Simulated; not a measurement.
# Deformation potentials of LiPS3 (C2/m) by GW

Aim: how the gap of LiPS3 (C2/m) follows strain, by a semilocal functional, a hybrid and G0W0.

Calculated with an electronic-structure code; a semilocal functional, HSE06 and G0W0, plane waves, PAW.

**1. Starting point**

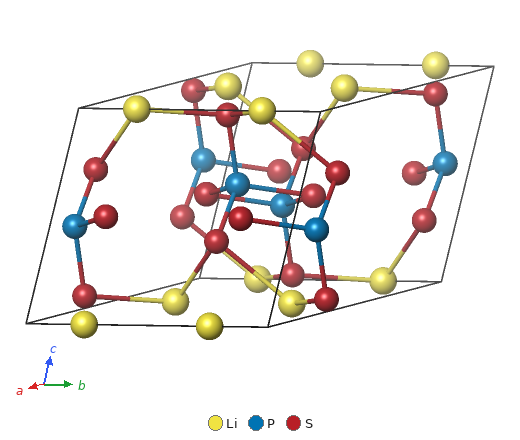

The cell as given, slightly off an axis (lithium yellow, phosphorus blue, sulfur red). This picture shows the conventional cell, with its axes. Bonds to atoms that aren't drawn are left out. Some periodic images of atoms are drawn too.

As a file:

```cif
data_structure
_symmetry_space_group_name_H-M 'P 1'
_symmetry_Int_Tables_number 1
_cell_length_a 6.5699
_cell_length_b 6.5699
_cell_length_c 6.5251
_cell_angle_alpha 119.479
_cell_angle_beta 119.479
_cell_angle_gamma 64.453
_cell_volume 206.69
loop_
_atom_site_label
_atom_site_type_symbol
_atom_site_fract_x
_atom_site_fract_y
_atom_site_fract_z
_atom_site_occupancy
Li1 Li 0.75930 0.24070 0.00000 1
Li2 Li 0.24070 0.75930 0.00000 1
P3 P 0.15390 0.15390 0.58060 1
P4 P 0.84610 0.84610 0.41940 1
S5 S 0.22120 0.77880 0.50000 1
S6 S 0.77880 0.22120 0.50000 1
S7 S 0.19780 0.19780 0.32610 1
S8 S 0.80220 0.80220 0.67390 1
S9 S 0.31920 0.31920 0.93850 1
S10 S 0.68080 0.68080 0.06150 1
```

The start is a cell from the Crystallography Open Database.

**2. Unstrained: relaxing the ions**

A relaxation at this level of theory: leftover forces would pass straight into the levels.

This step: DFT, PBE, plane waves, PAW; PAW set soft_1.

input.yaml reads:

```yaml
crystal:
  lattice:
    - [5.5578, -3.5035, 0.0]
    - [5.5578, 3.5035, 0.0]
    - [-3.7957895619, 0.0, 5.3074392707]
  atoms:
    - { symbol: Li, position: [0.7593, 0.2407, 0.0] }
    - { symbol: Li, position: [0.2407, 0.7593, 0.0] }
    - { symbol: P, position: [0.1539, 0.1539, 0.5806] }
    - { symbol: P, position: [0.8461, 0.8461, 0.4194] }
    - { symbol: S, position: [0.2212, 0.7788, 0.5] }
    - { symbol: S, position: [0.7788, 0.2212, 0.5] }
    - { symbol: S, position: [0.1978, 0.1978, 0.3261] }
    - { symbol: S, position: [0.8022, 0.8022, 0.6739] }
    - { symbol: S, position: [0.3192, 0.3192, 0.9385] }
    - { symbol: S, position: [0.6808, 0.6808, 0.0615] }
kpoints:
  mp_grid: { grid: [4, 4, 4] }
hamiltonian:
  xc: pbe
  pseudopotentials: { kind: paw, paw: { folder: soft_1 } }
scf:
  occupations: { method: fermi_dirac, width: 0.02 }
relax:
  f_tol: 0.02
  max_steps: 60
```

Run with:

```sh
$ dft run input.yaml --threads 2 --pin off --max-ram 92160MiB --backend cuda --events-out ev --progress --plain --runs-dir out --devices 1 --max-vram 13GiB
```

Numbers of over 12 decimals in the logs are rounded to 6 here.

The log of the run:

```text
GPUs: using 1 of 1 available (devices: 1).
Engine: dft, x86_64-unknown-linux-gnu
Pseudopotentials: kind: paw
Pseudopotential: Li, paw, valence charge 3, recommended cutoff 420 eV (normal), soft_1/Li.paw
Pseudopotential: P, paw, valence charge 5, recommended cutoff 420 eV (normal), soft_1/P.paw
Pseudopotential: S, paw, valence charge 6, recommended cutoff 420 eV (normal), soft_1/S.paw
Functional definition: PBE
  parameter kappa = 0.804
  parameter beta = 0.066725
  exchange = pbe_x(kappa = kappa, mu = beta*pi^2/3)
  correlation = pbe_c(beta = beta)
device memory: the entry about to start is reckoned to put 2.3 GiB on a device that reports 41.7 GiB free (of which the cap on the GPU budget leaves the run 13.0 GiB)
GPU FFT provider: cuFFT
GPU libraries: cuBLAS 13.8.2, cuFFT 12.4.0, cuSOLVER 12.3.4
Crystal: 10 atoms, lattice volume = 206.690 Å³
Basis set: ecut = 420 eV, 3981 PW (Γ), exchange–correlation on 90×90×90 points (8 copies of the dense FFT grid, shifted against one another)
Bands: 36, of which v1, the nominal top of the filled ones, is band 26 counted from 1 (25 counted from 0)
Symmetry: 4 space group operations
Space group: C2/m (ITA 12), of the structure as read, at distance tolerance 5.9e-5 Å
k-points: 24 of 64
Non-local potential: Li, projectors of the file, l = 0: 3, l = 1: 2, l = 2: 1
Non-local potential: P, projectors of the file, l = 0: 2, l = 1: 2, l = 2: 1
Non-local potential: S, projectors of the file, l = 0: 2, l = 1: 2, l = 2: 1
PAW form: soft (Blöchl's): semilocal exchange-correlation on the pseudo side does not see the compensation charge
PAW one-centre angular grid: Li, 110 points (default); XC on 96 Gauss nodes
PAW one-centre angular grid: P, 110 points (default); XC on 64 Gauss nodes
PAW one-centre angular grid: S, 110 points (default); XC on 64 Gauss nodes
Initial density: superposition of atomic densities (chi_scale 0.1, normalization cell, long waves kept (reshape's long-wave potential 0.03 eV rms))
Initial wavefunctions: pseudopotential atomic-orbital guess
GPU buffer pool allocated for 91125 grid points (all kernels)
GPU transforms: local potential and band sums: pruned to the plane-wave sphere, on 45×45×45
Functional: x = pbe(κ = 0.804, μ = 0.219515), c = pbe(β = 0.066725)
SCF iter   1: F=—  HF=-7340.490672 eV  |F-HF|=—  |Δ(HF+E_count)|=         —  Δρ=4.42e-2  dr2=5.75e0  ethr=3.10e-3  ⟨swp⟩=10.2  Hψ=5778  notcnv=0
preconditioner: auto → Resta (q_TF=auto, 2.168 Å⁻¹)  ε∞=3.9  [insulator: Δε(μ)=2.640 eV  Ē_g=10.509 eV  σ=0.020 eV  W_gap=1.00  n_scr=34 (ndim 8)  ℏωp=17.9 eV  f_vac=0.000  D(μ)=0.00/eV (n_scr^D=0)  ε∞_Penn≈3.9]
SCF iter   2: F=—  HF=-7339.069611 eV  |F-HF|=—  |Δ(HF+E_count)|=    1.42e0  Δρ=2.24e-2  dr2=1.20e0  ethr=3.10e-3  ⟨swp⟩=3.2  Hψ=1662  notcnv=0  defer=144
[...]
SCF 1 converged in 7 iterations: F = -7338.763603 eV  dr2 = 3.58e-6
[...]
relax step   1: F+E_penalty+E_count = -7338.76360268 eV  Δ(F+E_penalty+E_count) = +0.000e0 eV  max|allowed force component| = 7.234e-1 eV/Å  Δτ_max = 0.0000 Å  (7 SCF iters, dr2 threshold 1.00e-5 eV, accepted)
[...]
relax step   2: F+E_penalty+E_count = -7338.81467616 eV  Δ(F+E_penalty+E_count) = -5.107e-2 eV  max|allowed force component| = 7.992e-2 eV/Å  Δτ_max = 0.0424 Å  (4 SCF iters, dr2 threshold 3.27e-5 eV, accepted)
[...]
relax step   5: F+E_penalty+E_count = -7338.81555618 eV  Δ(F+E_penalty+E_count) = -1.802e-4 eV  max|allowed force component| = 7.648e-3 eV/Å  Δτ_max = 0.0031 Å  (4 SCF iters, dr2 threshold 6.15e-7 eV, accepted)
[...]
relax step   6: F+E_penalty+E_count = -7338.81555622 eV  Δ(F+E_penalty+E_count) = -3.281e-8 eV  max|allowed force component| = 7.705e-3 eV/Å  Δτ_max = 0.0000 Å  (2 SCF iters, accepted)
SCF converged after 2 iterations
Free energy (F): -7338.815556 eV
Harris-Foulkes:  -7338.815556 eV  (|F-HF|=1.26e-8)
Internal energy: -7338.815556 eV  (E = F + TS)
E sigma→0 (E₀):  -7338.815556 eV
Fermi energy:    4.690588 eV
--- Per-component energies (eV) ---
  E_band       = -260.043060
  E_kinetic    = 810.185449
  E_local      = -1404.163574  (includes V_loc(G=0)·N_el)
  E_nonlocal   = 230.222732
  E_hartree    = 427.300703
  E_xc         = -698.396065
  E_vxc        = -642.752852  (∫ρ·V_xc dr)
  E_paw        = -4815.161011  (= ΣΔE_a)
  E_vpaw       = -108.136950  (= ΣTr[D̂ρ^β])
  E_aug_tail   = 0.000510  (compensation charges beyond the density's cutoff)
  E_ewald      = -1888.804300
  E_smearing   = -0.000000  (= −TS)
  E_closure    = 0.000000  (closes the sum)
  Σ components = -7338.815556   (vs F -7338.815556, Δ=0.00e0)
--- Forces (eV/Å), atoms counted from 1 ---
  atom   1  Li     0.00000000     0.00037037     0.00000000
  atom   2  Li    -0.00000000    -0.00037037    -0.00000000
  atom   3  P     -0.00770464    -0.00000000     0.00300662
  atom   4  P      0.00770464     0.00000000    -0.00300662
  atom   5  S      0.00000000     0.00141435    -0.00000000
  atom   6  S      0.00000000    -0.00141435     0.00000000
  atom   7  S      0.00314998    -0.00000000    -0.00111182
  atom   8  S     -0.00314998     0.00000000     0.00111182
  atom   9  S     -0.00066038    -0.00000000    -0.00024762
  atom  10  S      0.00066038     0.00000000     0.00024762
  max |Σ_I F_I| component: 1.30e-18 eV/Å
--- Relaxed structure (6 steps of the walk, 6 accepted, 0 SCFs on fresh bases) ---
  F+E_penalty+E_count = -7338.81555622 eV   max|allowed force component| = 7.705e-3 eV/Å
  atoms:
    - { symbol: Li, position: [0.759118, 0.240882, 0] }
    - { symbol: Li, position: [0.240882, 0.759118, 0] }
    - { symbol: P, position: [0.153523, 0.153523, 0.578014] }
    - { symbol: P, position: [0.846477, 0.846477, 0.421986] }
    - { symbol: S, position: [0.224034, 0.775966, 0.500000] }
    - { symbol: S, position: [0.775966, 0.224034, 0.500000] }
    - { symbol: S, position: [0.197107, 0.197107, 0.318711] }
    - { symbol: S, position: [0.802893, 0.802893, 0.681289] }
    - { symbol: S, position: [0.322774, 0.322774, 0.940813] }
    - { symbol: S, position: [0.677226, 0.677226, 0.059187] }
```

The job ended after 13 s (1 × NVIDIA H100 80GB HBM3 (shared by 6 runs) with 2 threads of AMD EPYC 7R13 (Zen 3), shared host; peak memory 0.95 GiB).

The steps of the relaxation:

```
step  energy less that of the first step (eV)  largest force component (eV/Å)
   1                                   0.0000                          0.7234
   2                                  -0.0511                          0.0799
   3                                  -0.0514                          0.0598
   4                                  -0.0518                          0.0385
   5                                  -0.0520                          0.0076
   6                                  -0.0520                          0.0077
```

Forces are held to the 4 operations that the run works with; a distortion that breaks them can't arise in this run.

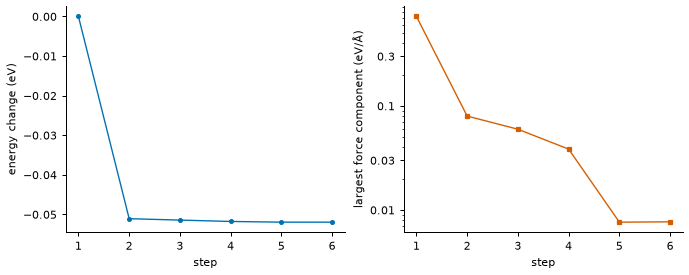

Energy and largest force along the relaxation.

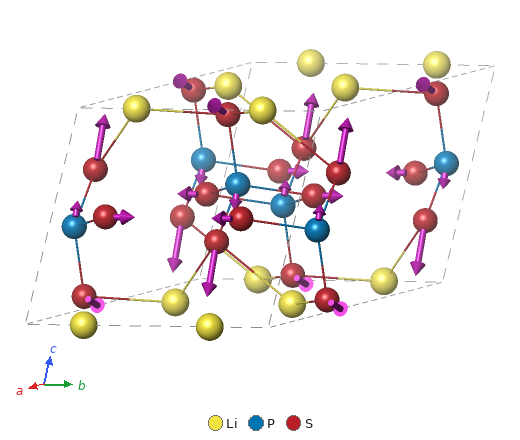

Displacements in the relaxation, exaggerated; the longest in the cell stands for 0.04 Å. Bonds to atoms that aren't drawn are left out. Some periodic images of atoms are drawn too.

The atoms that moved most (Å):

```
atom      dx      dy      dz  length
  S7   0.020   0.000  -0.039   0.044
  S8  -0.020   0.000   0.039   0.044
 S10  -0.031   0.000  -0.012   0.033
  S9   0.031   0.000   0.012   0.033
  S5   0.000  -0.020   0.000   0.020
  S6   0.000   0.020   0.000   0.020
  P3   0.006   0.000  -0.014   0.015
  P4  -0.006   0.000   0.014   0.015
```

**3. Unstrained: relaxing the ions**

input.yaml reads:

```yaml
crystal:
  lattice:
    - [5.5578, -3.5035, 0.0]
    - [5.5578, 3.5035, 0.0]
    - [-3.7957895619, 0.0, 5.3074392707]
  atoms:
    - { symbol: Li, position: [0.7591184309, 0.2408815691, 0.0] }
    - { symbol: Li, position: [0.2408815691, 0.7591184309, 0.0] }
    - { symbol: P, position: [0.1535229576, 0.1535229576, 0.5780140654] }
    - { symbol: P, position: [0.8464770424, 0.8464770424, 0.4219859346] }
    - { symbol: S, position: [0.2240344925, 0.7759655075, 0.5] }
    - { symbol: S, position: [0.7759655075, 0.2240344925, 0.5] }
    - { symbol: S, position: [0.197106774, 0.197106774, 0.3187113102] }
    - { symbol: S, position: [0.802893226, 0.802893226, 0.6812886898] }
    - { symbol: S, position: [0.3227742362, 0.3227742362, 0.940813349] }
    - { symbol: S, position: [0.6772257638, 0.6772257638, 0.059186651] }
kpoints:
  mp_grid: { grid: [4, 4, 4] }
hamiltonian:
  xc: pbe
  pseudopotentials: { kind: paw, paw: { folder: soft_1 } }
scf:
  occupations: { method: fermi_dirac, width: 0.02 }
relax:
  f_tol: 0.01
```

The log of the run:

```text
GPUs: using 1 of 1 available (devices: 1).
[...]
GPU FFT provider: cuFFT
GPU libraries: cuBLAS 13.8.2, cuFFT 12.4.0, cuSOLVER 12.3.4
Crystal: 10 atoms, lattice volume = 206.690 Å³
Basis set: ecut = 420 eV, 3981 PW (Γ), exchange–correlation on 90×90×90 points (8 copies of the dense FFT grid, shifted against one another)
Bands: 36, of which v1, the nominal top of the filled ones, is band 26 counted from 1 (25 counted from 0)
Symmetry: 4 space group operations
[...]
k-points: 24 of 64
[...]
GPU buffer pool allocated for 91125 grid points (all kernels)
[...]
SCF iter   1: F=—  HF=-7340.651851 eV  |F-HF|=—  |Δ(HF+E_count)|=         —  Δρ=4.43e-2  dr2=6.20e0  ethr=3.10e-3  ⟨swp⟩=10.5  Hψ=5729  notcnv=0
[...]
SCF iter   8: F=-7338.815556 eV  HF=-7338.815556 eV  |F-HF|=4.02e-8  |Δ(HF+E_count)|=   4.72e-6  Δρ=7.63e-6  dr2=2.36e-7  ethr=4.81e-9  ⟨swp⟩=6.0  Hψ=3273  notcnv=0
SCF 1 converged in 8 iterations: F = -7338.815556 eV  dr2 = 2.36e-7
[...]
relax step   1: F+E_penalty+E_count = -7338.81555611 eV  Δ(F+E_penalty+E_count) = +0.000e0 eV  max|allowed force component| = 7.687e-3 eV/Å  Δτ_max = 0.0000 Å  (8 SCF iters, dr2 threshold 2.50e-6 eV, accepted)
[...]
GPU FFT provider: cuFFT
GPU libraries: cuBLAS 13.8.2, cuFFT 12.4.0, cuSOLVER 12.3.4
[...]
GPU buffer pool allocated for 91125 grid points (all kernels)
[...]
SCF 2 converged in 2 iterations: F = -7338.815556 eV  dr2 = 5.65e-8
relax step   2: F+E_penalty+E_count = -7338.81555620 eV  Δ(F+E_penalty+E_count) = -9.355e-8 eV  max|allowed force component| = 7.695e-3 eV/Å  Δτ_max = 0.0000 Å  (2 SCF iters, accepted)
SCF converged after 2 iterations
Free energy (F): -7338.815556 eV
[...]
Internal energy: -7338.815556 eV  (E = F + TS)
E sigma→0 (E₀):  -7338.815556 eV
Fermi energy:    4.690549 eV
[...]
--- Forces (eV/Å), atoms counted from 1 ---
  atom   1  Li     0.00000000     0.00037143     0.00000000
  atom   2  Li    -0.00000000    -0.00037143    -0.00000000
  atom   3  P     -0.00769549    -0.00000000     0.00295525
  atom   4  P      0.00769549     0.00000000    -0.00295525
  atom   5  S      0.00000000     0.00141241    -0.00000000
  atom   6  S      0.00000000    -0.00141241     0.00000000
  atom   7  S      0.00313024    -0.00000000    -0.00106388
  atom   8  S     -0.00313024     0.00000000     0.00106388
  atom   9  S     -0.00067848    -0.00000000    -0.00021544
  atom  10  S      0.00067848     0.00000000     0.00021544
  max |Σ_I F_I| component: 5.42e-19 eV/Å
--- Relaxed structure (2 steps of the walk, 2 accepted, 0 SCFs on fresh bases) ---
  F+E_penalty+E_count = -7338.81555620 eV   max|allowed force component| = 7.695e-3 eV/Å
  atoms:
    - { symbol: Li, position: [0.7591184309, 0.240882, 0.0] }
    - { symbol: Li, position: [0.240882, 0.7591184309, 0.0] }
    - { symbol: P, position: [0.153523, 0.153523, 0.578014] }
    - { symbol: P, position: [0.8464770424, 0.8464770424, 0.421986] }
    - { symbol: S, position: [0.224034, 0.7759655075, 0.500000] }
    - { symbol: S, position: [0.7759655075, 0.224034, 0.500000] }
    - { symbol: S, position: [0.197106774, 0.197106774, 0.318711] }
    - { symbol: S, position: [0.802893, 0.802893, 0.681289] }
    - { symbol: S, position: [0.322774, 0.322774, 0.940813] }
    - { symbol: S, position: [0.6772257638, 0.6772257638, 0.059187] }
```

It took 5.5 s on 1 × NVIDIA H100 80GB HBM3 (shared by 6 runs) with 2 threads; peak memory 0.93 GiB.

No atom moved by 0.005 Å in the relaxation.

**4. Unstrained: PBE**

Changes to input.yaml since step 3:

```diff
@@ -18,2 +18,14 @@
   mp_grid: { grid: [4, 4, 4] }
+  band_path:
+    path:
+      - [0.0, 0.0, 0.0]
+      - [-0.400156, 0.400156, 0.0]
+      - [-0.599844, -0.400156, 0.0]
+      - [-0.5, -0.5, 0.0]
+      - [-0.5, -0.5, 0.5]
+      - [-0.74864416, -0.25135584, 0.5]
+      - [-0.25135584, 0.25135584, 0.5]
+      - [0.0, 0.0, 0.5]
+      - [-0.1, -0.1, 0.0]
+    npoints: 1
 hamiltonian:
@@ -23,3 +35,10 @@
   occupations: { method: fermi_dirac, width: 0.02 }
-relax:
-  f_tol: 0.01
+  n_extra_bands: 7
+output:
+  eigenvalues: true
+  forces: true
+  stress: true
+  write_density: true
+  write_potential: true
+  elf: true
+  volumetric_format: npy
```

The log of the run:

```text
[...]
GPUs: using 1 of 1 available (devices: 1).
[...]
GPU FFT provider: cuFFT
GPU libraries: cuBLAS 13.8.2, cuFFT 12.4.0, cuSOLVER 12.3.4
Crystal: 10 atoms, lattice volume = 206.690 Å³
Basis set: ecut = 420 eV, 3981 PW (Γ), exchange–correlation on 90×90×90 points (8 copies of the dense FFT grid, shifted against one another)
Bands: 33, of which v1, the nominal top of the filled ones, is band 26 counted from 1 (25 counted from 0)
Symmetry: 4 space group operations
[...]
k-points: 24 of 64
[...]
GPU buffer pool allocated for 91125 grid points (all kernels)
[...]
SCF iter   1: F=—  HF=-7340.652562 eV  |F-HF|=—  |Δ(HF+E_count)|=         —  Δρ=4.44e-2  dr2=6.19e0  ethr=3.10e-3  ⟨swp⟩=11.8  Hψ=5451  notcnv=0
[...]
SCF iter   9: F=-7338.815556 eV  HF=-7338.815556 eV  |F-HF|=1.36e-11  |Δ(HF+E_count)|=   1.60e-7  Δρ=2.72e-6  dr2=2.83e-8  ethr=1.92e-10  ⟨swp⟩=22.8  Hψ=8154  notcnv=0
SCF 1 converged in 9 iterations: F = -7338.815556 eV  dr2 = 2.83e-8
[...]
NSCF: frozen V_eff on 9 k-points
SCF converged after 9 iterations
Free energy (F): -7338.815556 eV
[...]
Internal energy: -7338.815556 eV  (E = F + TS)
E sigma→0 (E₀):  -7338.815556 eV
Fermi energy:    4.690566 eV
[...]
--- Forces (eV/Å), atoms counted from 1 ---
  atom   1  Li     0.00000000     0.00037665     0.00000000
  atom   2  Li    -0.00000000    -0.00037665    -0.00000000
  atom   3  P     -0.00768616    -0.00000000     0.00295032
  atom   4  P      0.00768616     0.00000000    -0.00295032
  atom   5  S      0.00000000     0.00141036    -0.00000000
  atom   6  S      0.00000000    -0.00141036     0.00000000
  atom   7  S      0.00310934    -0.00000000    -0.00103966
  atom   8  S     -0.00310934     0.00000000     0.00103966
  atom   9  S     -0.00068030    -0.00000000    -0.00024580
  atom  10  S      0.00068030     0.00000000     0.00024580
  max |Σ_I F_I| component: 4.34e-19 eV/Å
--- Stress (GPa, compression-positive) ---
        1.058466       0.000000       0.043740
        0.000000       1.077840      -0.000000
        0.043743      -0.000000       1.085012
  P = ⅓ Tr σ = 1.0738 GPa (10.738 kbar)
--- Band table (eV; the first three rows and the last of 24) ---
  k-point 0: bands = [... 22 lower, 3.0242, 3.2940, 3.3954, 3.8259, 5.9443, 6.4921, 6.7884, 7.6498, ... 3 higher]
  k-point 1: bands = [... 22 lower, 3.1156, 3.2264, 3.3983, 3.4020, 5.6843, 6.6025, 6.6094, 7.5977, ... 3 higher]
  k-point 2: bands = [... 22 lower, 3.0903, 3.0937, 3.1175, 3.1287, 5.5552, 6.4358, 6.5954, 7.7757, ... 3 higher]
  k-point 23: bands = [... 22 lower, 3.0900, 3.0948, 3.1564, 3.3236, 6.2694, 6.5570, 7.2989, 7.6367, ... 3 higher]
```

Elapsed: 8.4 s, on 1 × NVIDIA H100 80GB HBM3 (shared by 6 runs) with 2 threads; peak memory 1 GiB.

Numbers from this step:

* pressure: 1.074 GPa
* gap: 1.729 eV
* valence top at: Γ
* conduction bottom at: A
* least direct gap: 2.096 eV

The gap is indirect, with the least direct gap 0.37 eV higher.

(Continued in part 2 of 5.)

[Paths, hosts, dates, memory and timing lines, banners, echoed tables and standing remarks are left out of the program output.]

[Logs are printed without paths, hosts, clocks, repeated set-up lines and the standing remarks that a program may print on its own settings, such as how far it seeks lower states.]

[Runs of the session that timed out or met a known fault of the program may be left out.]

[Cells called generated may have been cut or substituted from an entry of the Crystallography Open Database or the Materials Project.]

[Hosts, paths, dates, database ids (printed as entryN), source tags and the programs' standing remarks are cut or masked in the printed files.]
